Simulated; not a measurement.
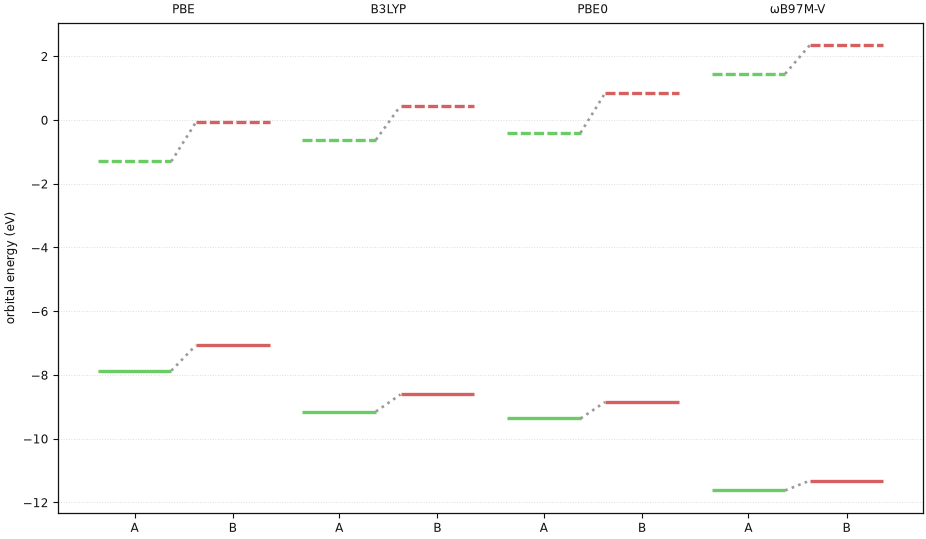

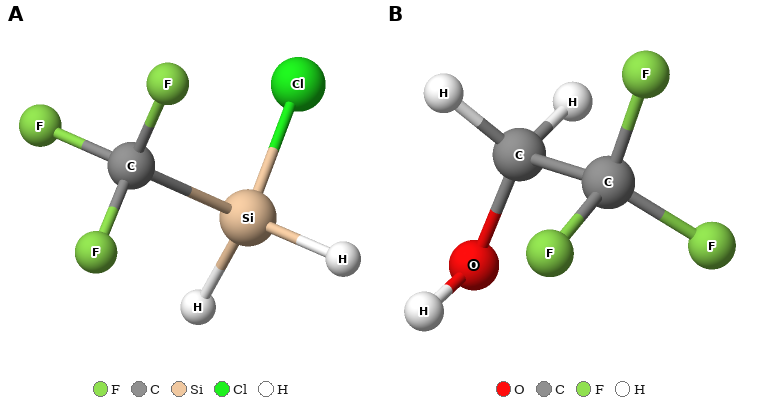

One change: A, CH₂ClF₃Si (SMILES FC(F)(F)[SiH2]Cl), becomes B, C₂H₃F₃O (SMILES OCC(F)(F)F). SiH₂Cl (bound through Si) on C is replaced by CH₃O (bound through C). HOMO (solid) and LUMO (dashed) computed in def2-TZVPP at PBE0-D4/def2-TZVP geometries, both minima by their frequencies, gas phase. Empty levels above zero depend strongly on the basis.

### What does the change do to HOMO and LUMO?

PBE: the HOMO rises by 0.80 eV, the LUMO rises by 1.23 eV, and the separation goes from 6.57 to 7.00 eV. B3LYP: the HOMO rises by 0.54 eV, the LUMO rises by 1.07 eV, and the separation goes from 8.53 to 9.06 eV. PBE0: the HOMO rises by 0.52 eV, the LUMO rises by 1.25 eV, and the separation goes from 8.96 to 9.70 eV. ωB97M-V: the HOMO rises by 0.30 eV, the LUMO rises by 0.90 eV, and the separation goes from 13.07 to 13.66 eV.

### Do the functionals agree on the effect?

They agree on the direction for both levels; the HOMO shift lies between 0.30 and 0.80 eV and the LUMO shift between 0.90 and 1.25 eV, while the separations themselves differ by up to 6.7 eV between functionals.
